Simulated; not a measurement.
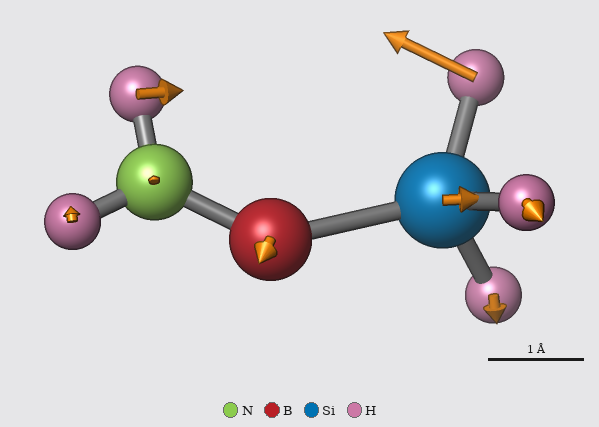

This is a relaxation of BSiNH5 (multiplicity 2). The starting structure is drawn; orange arrows show the displacements, magnified 10 times. The two geometries are superimposed by the best rigid fit.

Style: ball-and-stick. Shown at a tilt.

Method: UKS PBE0-D4/def2-TZVP. (force threshold 0.005 eV/Å; at most 200 steps)

Which element moves most?

Hydrogen: up to 0.11 Å, against 0.04 Å for silicon.

Describe the change and its energy.

The largest move after the best rigid fit is that of an H atom, 0.11 Å. By element the largest moves are H 0.11 Å, Si 0.04 Å, B 0.04 Å, N 0.01 Å. Near-neighbour distances that change, for instance: B–Si 1.920 → 1.985 Å, H–Si 1.476 → 1.489 Å, H–Si 1.487 → 1.498 Å, B–N 1.365 → 1.371 Å. Bond angles that change, for instance: B–Si–H 121.2° → 116.0°, H–Si–H 102.9° → 107.4°, H–N–H 110.4° → 112.8°. Over 6 accepted moves (7 points after the start) the energy falls by 1.55 kcal/mol. The largest force component goes from 0.87 to 0.002 eV/Å. The line search rejected the trial step at point 3 of the run, counted from 0. The run took 28 s on 2 threads of Intel Xeon Platinum 8259CL @ 2.50GHz (shared host).
